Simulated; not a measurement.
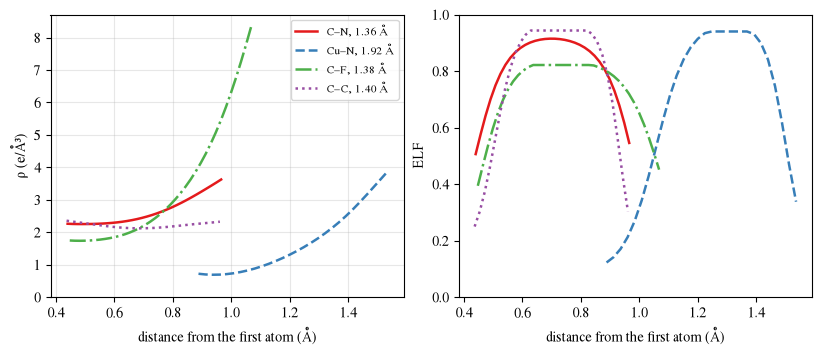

*C6H5CuF3N. Total electron density and electron localisation function along straight lines between neighbouring atoms. The curves leave out the atomic cores.*

Geometry: PBE-D4/def2-SVP; not at a stationary point (largest force 0.9 eV/Å).

Method: RKS PBE0-D4/def2-TZVP.

```tsv
atom	x (Å)	y (Å)	z (Å)
Cu	0.0161	0.0146	-1.8372
N	-0.0041	0.0001	0.0831
C	-0.5571	1.0235	0.7785
C	-0.5894	1.0491	2.1761
C	-0.0303	-0.0218	2.8892
C	0.5422	-1.0815	2.1700
C	0.5360	-1.0341	0.7726
H	-0.9850	1.8436	0.1815
H	-1.0500	1.9029	2.6935
H	-0.0404	-0.0303	3.9896
H	0.9930	-1.9435	2.6825
H	0.9742	-1.8453	0.1710
C	0.0419	0.0279	-3.7709
F	-1.0793	-0.5277	-4.3479
F	1.1007	-0.6678	-4.3149
F	0.1315	1.2904	-4.3169
```

> What can be read from the curves?

C–N (1.36 Å): ρ is about 2.4 e/Å³ halfway; the ELF peaks at about 0.90 between the atoms; a covalent bond.
Cu–N (1.92 Å): the density is about 0.69 e/Å³ at the midpoint; the ELF peaks at about 0.95 in the valence shell of N, 0.7 Å from its nucleus, and is about 0.20 at the midpoint.
C–F (1.38 Å): the density is about 2.1 e/Å³ at the midpoint, with its minimum of 1.7 e/Å³ about 0.5 Å from C; the ELF peaks at about 0.80 between the atoms (a shared but strongly polarised pair).
C–C (1.40 Å): ρ is about 2.1 e/Å³ halfway; the ELF peaks at about 0.95 between the atoms; localised, covalent bonding.

The PBE0-D4/def2-TZVP single point behind this (16 atoms in its input) took 3.4 s on one NVIDIA H100 GPU, with 2 threads of AMD EPYC 7R13. Command: `dft run in.yaml --threads 2 --pin off --events-out ev --progress --plain --max-ram 22528MiB --backend cuda --devices 0, --max-vram 18GiB`. The host and GPU were shared, so the time is rough. The program was a development build.
